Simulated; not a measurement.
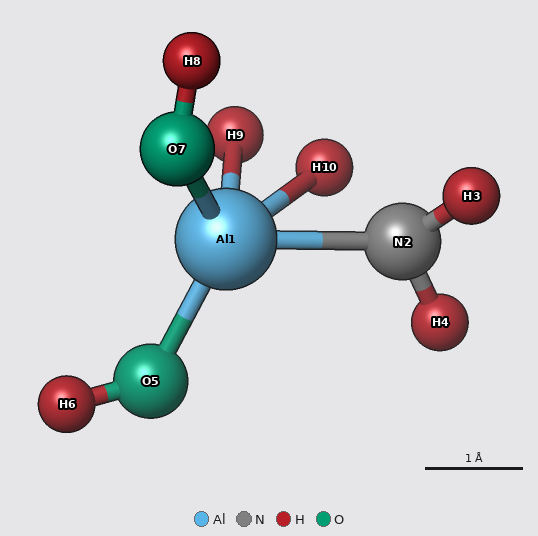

The starting structure (ball-and-stick view, seen at a tilt; atoms are numbered from 1 in the order of the input). Sticks mark near contacts.

**Molecular dynamics of AlNH₆O₂ (part 1 of 5)**

- system: AlNH₆O₂
- method: RHF/cc-pVDZ

It belongs to a series of runs on one base structure; here: dynamics from the highest image of the converged band. Figures and captions count atoms from 1; the log counts them from 0 in places.

The program's output
```
Engine: dft, aarch64-unknown-linux-gnu
Functional definition: HF
  exchange = exact_x
  correlation = 0
950 factors; integrals over basis functions are off by at most 4.4e-4 eV
mean field evaluation 1: about -12230.2556 eV, gradient 5.4e1 eV
mean field evaluation 2: about -12230.3307 eV, gradient 5.4e1 eV
mean field evaluation 4: about -12235.8661 eV, gradient 2.8e0 eV
mean field evaluation 8: about -12235.9108 eV, gradient 2.3e-1 eV
mean field -12235.91104939 eV, -449.6614372668 hartree, gradient 1.9e-5 eV, S^2 0.000000; 0 other end points of the search recorded, 0 dependent functions left out
the calculation of the forces begins
reference -12235.91104939 eV, -449.6614372668 hartree; 21, 21 occupied and 69, 69 virtual orbitals, 950 factors
md step     0: t =     0.00 fs  T =   100.0 K  F+E_penalty+E_count = -12235.91104939 eV  E_kin = 0.103408 eV  conserved = -12235.80764139 eV  (34 SCF iters)
these checks for a lower state are left out or cut short: starts, cluster_reference, orbital_swaps, neighbouring_geometries, increment
950 factors; integrals over basis functions are off by at most 4.4e-4 eV
mean field evaluation 16: about -12235.9082 eV, gradient 8.0e-4 eV
mean field -12235.90823621 eV, -449.6613338842 hartree, gradient 6.2e-5 eV, S^2 0.000000; 0 other end points of the search recorded, 0 dependent functions left out
the calculation of the forces begins
reference -12235.90823621 eV, -449.6613338842 hartree; 21, 21 occupied and 69, 69 virtual orbitals, 950 factors
md step     1: t =     0.50 fs  T =    97.4 K  F+E_penalty+E_count = -12235.90823621 eV  E_kin = 0.100696 eV  conserved = -12235.80754059 eV  (33 SCF iters)
[... from here on the SCF iterations and repeated set-up lines of each step are left out, up to the last step ...]
md step     2: t =     1.00 fs  T =    90.9 K  F+E_penalty+E_count = -12235.90127315 eV  E_kin = 0.093949 eV  conserved = -12235.80732394 eV  (34 SCF iters)
md step     3: t =     1.50 fs  T =    83.5 K  F+E_penalty+E_count = -12235.89347894 eV  E_kin = 0.086367 eV  conserved = -12235.80711224 eV  (34 SCF iters)
md step     4: t =     2.00 fs  T =    78.4 K  F+E_penalty+E_count = -12235.88813001 eV  E_kin = 0.081119 eV  conserved = -12235.80701062 eV  (34 SCF iters)
md step     5: t =     2.50 fs  T =    77.1 K  F+E_penalty+E_count = -12235.88680808 eV  E_kin = 0.079743 eV  conserved = -12235.80706536 eV  (33 SCF iters)
md step     6: t =     3.00 fs  T =    78.7 K  F+E_penalty+E_count = -12235.88866810 eV  E_kin = 0.081421 eV  conserved = -12235.80724710 eV  (34 SCF iters)
md step     7: t =     3.50 fs  T =    80.7 K  F+E_penalty+E_count = -12235.89090527 eV  E_kin = 0.083445 eV  conserved = -12235.80746075 eV  (34 SCF iters)
md step     8: t =     4.00 fs  T =    79.9 K  F+E_penalty+E_count = -12235.89025416 eV  E_kin = 0.082671 eV  conserved = -12235.80758308 eV  (33 SCF iters)
md step     9: t =     4.50 fs  T =    74.8 K  F+E_penalty+E_count = -12235.88489907 eV  E_kin = 0.077373 eV  conserved = -12235.80752602 eV  (34 SCF iters)
md step    10: t =     5.00 fs  T =    66.2 K  F+E_penalty+E_count = -12235.87579211 eV  E_kin = 0.068489 eV  conserved = -12235.80730353 eV  (33 SCF iters)
md step    11: t =     5.50 fs  T =    57.4 K  F+E_penalty+E_count = -12235.86638145 eV  E_kin = 0.059333 eV  conserved = -12235.80704847 eV  (33 SCF iters)
md step    12: t =     6.00 fs  T =    51.9 K  F+E_penalty+E_count = -12235.86056794 eV  E_kin = 0.053636 eV  conserved = -12235.80693155 eV  (33 SCF iters)
md step    13: t =     6.50 fs  T =    51.4 K  F+E_penalty+E_count = -12235.86014172 eV  E_kin = 0.053115 eV  conserved = -12235.80702670 eV  (34 SCF iters)
md step    14: t =     7.00 fs  T =    54.6 K  F+E_penalty+E_count = -12235.86367945 eV  E_kin = 0.056430 eV  conserved = -12235.80724976 eV  (34 SCF iters)
md step    15: t =     7.50 fs  T =    58.4 K  F+E_penalty+E_count = -12235.86778391 eV  E_kin = 0.060348 eV  conserved = -12235.80743632 eV  (33 SCF iters)
md step    16: t =     8.00 fs  T =    60.0 K  F+E_penalty+E_count = -12235.86955608 eV  E_kin = 0.062087 eV  conserved = -12235.80746924 eV  (34 SCF iters)
md step    17: t =     8.50 fs  T =    59.1 K  F+E_penalty+E_count = -12235.86842157 eV  E_kin = 0.061084 eV  conserved = -12235.80733797 eV  (34 SCF iters)
md step    18: t =     9.00 fs  T =    57.3 K  F+E_penalty+E_count = -12235.86636279 eV  E_kin = 0.059251 eV  conserved = -12235.80711211 eV  (34 SCF iters)
md step    19: t =     9.50 fs  T =    58.0 K  F+E_penalty+E_count = -12235.86687975 eV  E_kin = 0.059994 eV  conserved = -12235.80688537 eV  (34 SCF iters)
md step    20: t =    10.00 fs  T =    64.6 K  F+E_penalty+E_count = -12235.87352272 eV  E_kin = 0.066790 eV  conserved = -12235.80673230 eV  (36 SCF iters)
md step    21: t =    10.50 fs  T =    79.3 K  F+E_penalty+E_count = -12235.88870956 eV  E_kin = 0.082027 eV  conserved = -12235.80668275 eV  (34 SCF iters)
md step    22: t =    11.00 fs  T =   103.1 K  F+E_penalty+E_count = -12235.91327205 eV  E_kin = 0.106564 eV  conserved = -12235.80670788 eV  (34 SCF iters)
md step    23: t =    11.50 fs  T =   135.6 K  F+E_penalty+E_count = -12235.94695421 eV  E_kin = 0.140228 eV  conserved = -12235.80672593 eV  (34 SCF iters)
md step    24: t =    12.00 fs  T =   177.1 K  F+E_penalty+E_count = -12235.98973842 eV  E_kin = 0.183091 eV  conserved = -12235.80664732 eV  (34 SCF iters)
md step    25: t =    12.50 fs  T =   229.0 K  F+E_penalty+E_count = -12236.04325974 eV  E_kin = 0.236794 eV  conserved = -12235.80646579 eV  (33 SCF iters)
md step    26: t =    13.00 fs  T =   294.5 K  F+E_penalty+E_count = -12236.11093100 eV  E_kin = 0.304580 eV  conserved = -12235.80635099 eV  (32 SCF iters)
md step    27: t =    13.50 fs  T =   376.0 K  F+E_penalty+E_count = -12236.19547095 eV  E_kin = 0.388822 eV  conserved = -12235.80664858 eV  (32 SCF iters)
md step    28: t =    14.00 fs  T =   470.2 K  F+E_penalty+E_count = -12236.29397390 eV  E_kin = 0.486266 eV  conserved = -12235.80770761 eV  (31 SCF iters)
md step    29: t =    14.50 fs  T =   564.4 K  F+E_penalty+E_count = -12236.39320165 eV  E_kin = 0.583664 eV  conserved = -12235.80953803 eV  (32 SCF iters)
md step    30: t =    15.00 fs  T =   637.0 K  F+E_penalty+E_count = -12236.47014627 eV  E_kin = 0.658738 eV  conserved = -12235.81140777 eV  (32 SCF iters)
md step    31: t =    15.50 fs  T =   668.8 K  F+E_penalty+E_count = -12236.50333399 eV  E_kin = 0.691575 eV  conserved = -12235.81175855 eV  (32 SCF iters)
md step    32: t =    16.00 fs  T =   662.7 K  F+E_penalty+E_count = -12236.49466213 eV  E_kin = 0.685336 eV  conserved = -12235.80932656 eV  (32 SCF iters)
md step    33: t =    16.50 fs  T =   656.4 K  F+E_penalty+E_count = -12236.48428074 eV  E_kin = 0.678754 eV  conserved = -12235.80552683 eV  (32 SCF iters)
md step    34: t =    17.00 fs  T =   699.2 K  F+E_penalty+E_count = -12236.52750715 eV  E_kin = 0.723075 eV  conserved = -12235.80443254 eV  (32 SCF iters)
md step    35: t =    17.50 fs  T =   804.2 K  F+E_penalty+E_count = -12236.63923396 eV  E_kin = 0.831589 eV  conserved = -12235.80764468 eV  (32 SCF iters)
md step    36: t =    18.00 fs  T =   929.8 K  F+E_penalty+E_count = -12236.77336176 eV  E_kin = 0.961537 eV  conserved = -12235.81182453 eV  (32 SCF iters)
md step    37: t =    18.50 fs  T =  1019.4 K  F+E_penalty+E_count = -12236.86767392 eV  E_kin = 1.054122 eV  conserved = -12235.81355235 eV  (32 SCF iters)
md step    38: t =    19.00 fs  T =  1044.6 K  F+E_penalty+E_count = -12236.89285821 eV  E_kin = 1.080212 eV  conserved = -12235.81264601 eV  (32 SCF iters)
md step    39: t =    19.50 fs  T =  1013.6 K  F+E_penalty+E_count = -12236.85874788 eV  E_kin = 1.048179 eV  conserved = -12235.81056917 eV  (32 SCF iters)
md step    40: t =    20.00 fs  T =   953.9 K  F+E_penalty+E_count = -12236.79491810 eV  E_kin = 0.986437 eV  conserved = -12235.80848088 eV  (31 SCF iters)
md step    41: t =    20.50 fs  T =   895.7 K  F+E_penalty+E_count = -12236.73309337 eV  E_kin = 0.926231 eV  conserved = -12235.80686251 eV  (32 SCF iters)
md step    42: t =    21.00 fs  T =   863.4 K  F+E_penalty+E_count = -12236.69873024 eV  E_kin = 0.892876 eV  conserved = -12235.80585451 eV  (32 SCF iters)
md step    43: t =    21.50 fs  T =   872.7 K  F+E_penalty+E_count = -12236.70797243 eV  E_kin = 0.902459 eV  conserved = -12235.80551339 eV  (35 SCF iters)
md step    44: t =    22.00 fs  T =   928.8 K  F+E_penalty+E_count = -12236.76635912 eV  E_kin = 0.960503 eV  conserved = -12235.80585637 eV  (32 SCF iters)
md step    45: t =    22.50 fs  T =  1026.6 K  F+E_penalty+E_count = -12236.86844972 eV  E_kin = 1.061592 eV  conserved = -12235.80685755 eV  (32 SCF iters)
md step    46: t =    23.00 fs  T =  1150.6 K  F+E_penalty+E_count = -12236.99832022 eV  E_kin = 1.189828 eV  conserved = -12235.80849267 eV  (32 SCF iters)
md step    47: t =    23.50 fs  T =  1276.2 K  F+E_penalty+E_count = -12237.13041443 eV  E_kin = 1.319705 eV  conserved = -12235.81070952 eV  (32 SCF iters)
md step    48: t =    24.00 fs  T =  1371.6 K  F+E_penalty+E_count = -12237.23145064 eV  E_kin = 1.418322 eV  conserved = -12235.81312907 eV  (32 SCF iters)
md step    49: t =    24.50 fs  T =  1405.4 K  F+E_penalty+E_count = -12237.26782720 eV  E_kin = 1.453292 eV  conserved = -12235.81453565 eV  (32 SCF iters)
md step    50: t =    25.00 fs  T =  1365.5 K  F+E_penalty+E_count = -12237.22496147 eV  E_kin = 1.411987 eV  conserved = -12235.81297493 eV  (32 SCF iters)
md step    51: t =    25.50 fs  T =  1282.6 K  F+E_penalty+E_count = -12237.13422160 eV  E_kin = 1.326277 eV  conserved = -12235.80794422 eV  (32 SCF iters)
md step    52: t =    26.00 fs  T =  1229.2 K  F+E_penalty+E_count = -12237.07446005 eV  E_kin = 1.271099 eV  conserved = -12235.80336131 eV  (33 SCF iters)
md step    53: t =    26.50 fs  T =  1265.1 K  F+E_penalty+E_count = -12237.11271962 eV  E_kin = 1.308246 eV  conserved = -12235.80447397 eV  (32 SCF iters)
md step    54: t =    27.00 fs  T =  1375.6 K  F+E_penalty+E_count = -12237.23259139 eV  E_kin = 1.422494 eV  conserved = -12235.81009712 eV  (32 SCF iters)
md step    55: t =    27.50 fs  T =  1485.3 K  F+E_penalty+E_count = -12237.35028566 eV  E_kin = 1.535916 eV  conserved = -12235.81436982 eV  (32 SCF iters)
md step    56: t =    28.00 fs  T =  1529.6 K  F+E_penalty+E_count = -12237.39633990 eV  E_kin = 1.581719 eV  conserved = -12235.81462119 eV  (32 SCF iters)
md step    57: t =    28.50 fs  T =  1495.6 K  F+E_penalty+E_count = -12237.35885847 eV  E_kin = 1.546601 eV  conserved = -12235.81225699 eV  (31 SCF iters)
md step    58: t =    29.00 fs  T =  1410.4 K  F+E_penalty+E_count = -12237.26790103 eV  E_kin = 1.458473 eV  conserved = -12235.80942762 eV  (31 SCF iters)
md step    59: t =    29.50 fs  T =  1312.3 K  F+E_penalty+E_count = -12237.16428740 eV  E_kin = 1.356973 eV  conserved = -12235.80731446 eV  (32 SCF iters)
md step    60: t =    30.00 fs  T =  1232.2 K  F+E_penalty+E_count = -12237.08033989 eV  E_kin = 1.274180 eV  conserved = -12235.80616033 eV  (32 SCF iters)
md step    61: t =    30.50 fs  T =  1188.3 K  F+E_penalty+E_count = -12237.03459874 eV  E_kin = 1.228836 eV  conserved = -12235.80576320 eV  (33 SCF iters)
md step    62: t =    31.00 fs  T =  1187.5 K  F+E_penalty+E_count = -12237.03386192 eV  E_kin = 1.227970 eV  conserved = -12235.80589195 eV  (33 SCF iters)
md step    63: t =    31.50 fs  T =  1227.9 K  F+E_penalty+E_count = -12237.07627461 eV  E_kin = 1.269774 eV  conserved = -12235.80650016 eV  (33 SCF iters)
md step    64: t =    32.00 fs  T =  1300.1 K  F+E_penalty+E_count = -12237.15210241 eV  E_kin = 1.344377 eV  conserved = -12235.80772552 eV  (33 SCF iters)
md step    65: t =    32.50 fs  T =  1385.2 K  F+E_penalty+E_count = -12237.24214932 eV  E_kin = 1.432457 eV  conserved = -12235.80969210 eV  (37 SCF iters)
md step    66: t =    33.00 fs  T =  1455.2 K  F+E_penalty+E_count = -12237.31690954 eV  E_kin = 1.504798 eV  conserved = -12235.81211149 eV  (32 SCF iters)
md step    67: t =    33.50 fs  T =  1478.3 K  F+E_penalty+E_count = -12237.34244581 eV  E_kin = 1.528658 eV  conserved = -12235.81378769 eV  (33 SCF iters)
md step    68: t =    34.00 fs  T =  1437.6 K  F+E_penalty+E_count = -12237.29934777 eV  E_kin = 1.486593 eV  conserved = -12235.81275497 eV  (33 SCF iters)
md step    69: t =    34.50 fs  T =  1355.4 K  F+E_penalty+E_count = -12237.21001064 eV  E_kin = 1.401610 eV  conserved = -12235.80840073 eV  (34 SCF iters)
md step    70: t =    35.00 fs  T =  1293.9 K  F+E_penalty+E_count = -12237.14229330 eV  E_kin = 1.337989 eV  conserved = -12235.80430385 eV  (34 SCF iters)
md step    71: t =    35.50 fs  T =  1305.8 K  F+E_penalty+E_count = -12237.15562580 eV  E_kin = 1.350283 eV  conserved = -12235.80534308 eV  (33 SCF iters)
md step    72: t =    36.00 fs  T =  1377.5 K  F+E_penalty+E_count = -12237.23482741 eV  E_kin = 1.424434 eV  conserved = -12235.81039334 eV  (34 SCF iters)
md step    73: t =    36.50 fs  T =  1442.2 K  F+E_penalty+E_count = -12237.30538708 eV  E_kin = 1.491383 eV  conserved = -12235.81400367 eV  (32 SCF iters)
md step    74: t =    37.00 fs  T =  1445.8 K  F+E_penalty+E_count = -12237.30890295 eV  E_kin = 1.495036 eV  conserved = -12235.81386681 eV  (32 SCF iters)
md step    75: t =    37.50 fs  T =  1381.7 K  F+E_penalty+E_count = -12237.24032505 eV  E_kin = 1.428771 eV  conserved = -12235.81155384 eV  (33 SCF iters)
md step    76: t =    38.00 fs  T =  1277.0 K  F+E_penalty+E_count = -12237.12962279 eV  E_kin = 1.320499 eV  conserved = -12235.80912344 eV  (33 SCF iters)
md step    77: t =    38.50 fs  T =  1164.8 K  F+E_penalty+E_count = -12237.01196026 eV  E_kin = 1.204498 eV  conserved = -12235.80746248 eV  (35 SCF iters)
md step    78: t =    39.00 fs  T =  1069.9 K  F+E_penalty+E_count = -12236.91286798 eV  E_kin = 1.106336 eV  conserved = -12235.80653199 eV  (34 SCF iters)
md step    79: t =    39.50 fs  T =  1006.9 K  F+E_penalty+E_count = -12236.84726326 eV  E_kin = 1.041213 eV  conserved = -12235.80605064 eV  (34 SCF iters)
md step    80: t =    40.00 fs  T =   983.5 K  F+E_penalty+E_count = -12236.82288021 eV  E_kin = 1.016978 eV  conserved = -12235.80590263 eV  (34 SCF iters)
md step    81: t =    40.50 fs  T =  1001.5 K  F+E_penalty+E_count = -12236.84181499 eV  E_kin = 1.035602 eV  conserved = -12235.80621274 eV  (33 SCF iters)
md step    82: t =    41.00 fs  T =  1055.6 K  F+E_penalty+E_count = -12236.89877757 eV  E_kin = 1.091547 eV  conserved = -12235.80723029 eV  (33 SCF iters)
md step    83: t =    41.50 fs  T =  1130.1 K  F+E_penalty+E_count = -12236.97775231 eV  E_kin = 1.168644 eV  conserved = -12235.80910830 eV  (34 SCF iters)
md step    84: t =    42.00 fs  T =  1198.2 K  F+E_penalty+E_count = -12237.05060597 eV  E_kin = 1.239057 eV  conserved = -12235.81154901 eV  (34 SCF iters)
md step    85: t =    42.50 fs  T =  1227.8 K  F+E_penalty+E_count = -12237.08303928 eV  E_kin = 1.269663 eV  conserved = -12235.81337613 eV  (33 SCF iters)
md step    86: t =    43.00 fs  T =  1199.8 K  F+E_penalty+E_count = -12237.05334664 eV  E_kin = 1.240680 eV  conserved = -12235.81266706 eV  (33 SCF iters)
md step    87: t =    43.50 fs  T =  1132.2 K  F+E_penalty+E_count = -12236.97946002 eV  E_kin = 1.170781 eV  conserved = -12235.80867893 eV  (34 SCF iters)
md step    88: t =    44.00 fs  T =  1083.4 K  F+E_penalty+E_count = -12236.92487789 eV  E_kin = 1.120313 eV  conserved = -12235.80456508 eV  (36 SCF iters)
md step    89: t =    44.50 fs  T =  1107.4 K  F+E_penalty+E_count = -12236.95018420 eV  E_kin = 1.145101 eV  conserved = -12235.80508332 eV  (34 SCF iters)
md step    90: t =    45.00 fs  T =  1197.0 K  F+E_penalty+E_count = -12237.04749049 eV  E_kin = 1.237747 eV  conserved = -12235.80974394 eV  (33 SCF iters)
md step    91: t =    45.50 fs  T =  1289.6 K  F+E_penalty+E_count = -12237.14710515 eV  E_kin = 1.333535 eV  conserved = -12235.81357036 eV  (33 SCF iters)
md step    92: t =    46.00 fs  T =  1327.5 K  F+E_penalty+E_count = -12237.18676358 eV  E_kin = 1.372754 eV  conserved = -12235.81400932 eV  (33 SCF iters)
md step    93: t =    46.50 fs  T =  1296.0 K  F+E_penalty+E_count = -12237.15231360 eV  E_kin = 1.340123 eV  conserved = -12235.81219079 eV  (33 SCF iters)
md step    94: t =    47.00 fs  T =  1214.6 K  F+E_penalty+E_count = -12237.06590037 eV  E_kin = 1.255954 eV  conserved = -12235.80994678 eV  (33 SCF iters)
md step    95: t =    47.50 fs  T =  1113.6 K  F+E_penalty+E_count = -12236.95972356 eV  E_kin = 1.151556 eV  conserved = -12235.80816802 eV  (33 SCF iters)
md step    96: t =    48.00 fs  T =  1019.5 K  F+E_penalty+E_count = -12236.86121585 eV  E_kin = 1.054260 eV  conserved = -12235.80695559 eV  (33 SCF iters)
md step    97: t =    48.50 fs  T =   951.3 K  F+E_penalty+E_count = -12236.78989277 eV  E_kin = 0.983701 eV  conserved = -12235.80619194 eV  (34 SCF iters)
md step    98: t =    49.00 fs  T =   920.9 K  F+E_penalty+E_count = -12236.75818585 eV  E_kin = 0.952324 eV  conserved = -12235.80586204 eV  (35 SCF iters)
md step    99: t =    49.50 fs  T =   933.4 K  F+E_penalty+E_count = -12236.77131084 eV  E_kin = 0.965207 eV  conserved = -12235.80610360 eV  (35 SCF iters)
md step   100: t =    50.00 fs  T =   984.5 K  F+E_penalty+E_count = -12236.82519654 eV  E_kin = 1.018082 eV  conserved = -12235.80711464 eV  (34 SCF iters)
md step   101: t =    50.50 fs  T =  1058.8 K  F+E_penalty+E_count = -12236.90386408 eV  E_kin = 1.094896 eV  conserved = -12235.80896808 eV  (34 SCF iters)
md step   102: t =    51.00 fs  T =  1129.4 K  F+E_penalty+E_count = -12236.97920132 eV  E_kin = 1.167896 eV  conserved = -12235.81130530 eV  (35 SCF iters)
md step   103: t =    51.50 fs  T =  1165.0 K  F+E_penalty+E_count = -12237.01773604 eV  E_kin = 1.204752 eV  conserved = -12235.81298444 eV  (34 SCF iters)
md step   104: t =    52.00 fs  T =  1147.3 K  F+E_penalty+E_count = -12236.99873120 eV  E_kin = 1.186451 eV  conserved = -12235.81228069 eV  (33 SCF iters)
md step   105: t =    52.50 fs  T =  1092.5 K  F+E_penalty+E_count = -12236.93840288 eV  E_kin = 1.129748 eV  conserved = -12235.80865464 eV  (33 SCF iters)
md step   106: t =    53.00 fs  T =  1052.7 K  F+E_penalty+E_count = -12236.89360562 eV  E_kin = 1.088584 eV  conserved = -12235.80502202 eV  (35 SCF iters)
md step   107: t =    53.50 fs  T =  1075.3 K  F+E_penalty+E_count = -12236.91748359 eV  E_kin = 1.111920 eV  conserved = -12235.80556389 eV  (33 SCF iters)
md step   108: t =    54.00 fs  T =  1152.9 K  F+E_penalty+E_count = -12237.00198916 eV  E_kin = 1.192199 eV  conserved = -12235.80979027 eV  (33 SCF iters)
md step   109: t =    54.50 fs  T =  1229.5 K  F+E_penalty+E_count = -12237.08463176 eV  E_kin = 1.271394 eV  conserved = -12235.81323815 eV  (33 SCF iters)
md step   110: t =    55.00 fs  T =  1254.1 K  F+E_penalty+E_count = -12237.11036511 eV  E_kin = 1.296798 eV  conserved = -12235.81356689 eV  (36 SCF iters)
md step   111: t =    55.50 fs  T =  1215.0 K  F+E_penalty+E_count = -12237.06824038 eV  E_kin = 1.256406 eV  conserved = -12235.81183449 eV  (33 SCF iters)
md step   112: t =    56.00 fs  T =  1131.6 K  F+E_penalty+E_count = -12236.98000073 eV  E_kin = 1.170206 eV  conserved = -12235.80979480 eV  (33 SCF iters)
md step   113: t =    56.50 fs  T =  1031.7 K  F+E_penalty+E_count = -12236.87508136 eV  E_kin = 1.066827 eV  conserved = -12235.80825422 eV  (33 SCF iters)
md step   114: t =    57.00 fs  T =   938.1 K  F+E_penalty+E_count = -12236.77724630 eV  E_kin = 0.970028 eV  conserved = -12235.80721795 eV  (35 SCF iters)
md step   115: t =    57.50 fs  T =   866.9 K  F+E_penalty+E_count = -12236.70299398 eV  E_kin = 0.896467 eV  conserved = -12235.80652696 eV  (35 SCF iters)
md step   116: t =    58.00 fs  T =   828.7 K  F+E_penalty+E_count = -12236.66315864 eV  E_kin = 0.856968 eV  conserved = -12235.80619088 eV  (34 SCF iters)
md step   117: t =    58.50 fs  T =   828.0 K  F+E_penalty+E_count = -12236.66259421 eV  E_kin = 0.856217 eV  conserved = -12235.80637690 eV  (34 SCF iters)
md step   118: t =    59.00 fs  T =   861.2 K  F+E_penalty+E_count = -12236.69778013 eV  E_kin = 0.890510 eV  conserved = -12235.80726989 eV  (34 SCF iters)
md step   119: t =    59.50 fs  T =   914.3 K  F+E_penalty+E_count = -12236.75439673 eV  E_kin = 0.945484 eV  conserved = -12235.80891288 eV  (33 SCF iters)
```

Cost: the run behind this (10 atoms in its input) needed 4.1 min (wall time) on one thread of Arm Neoverse V2, with a peak memory of 0.15 GiB. Command: `dft run input.yaml --threads 1 --pin off --max-ram 2048MiB --backend cpu --events-out ev --progress --plain --runs-dir out`. The host was shared with other jobs. The program was a development build.
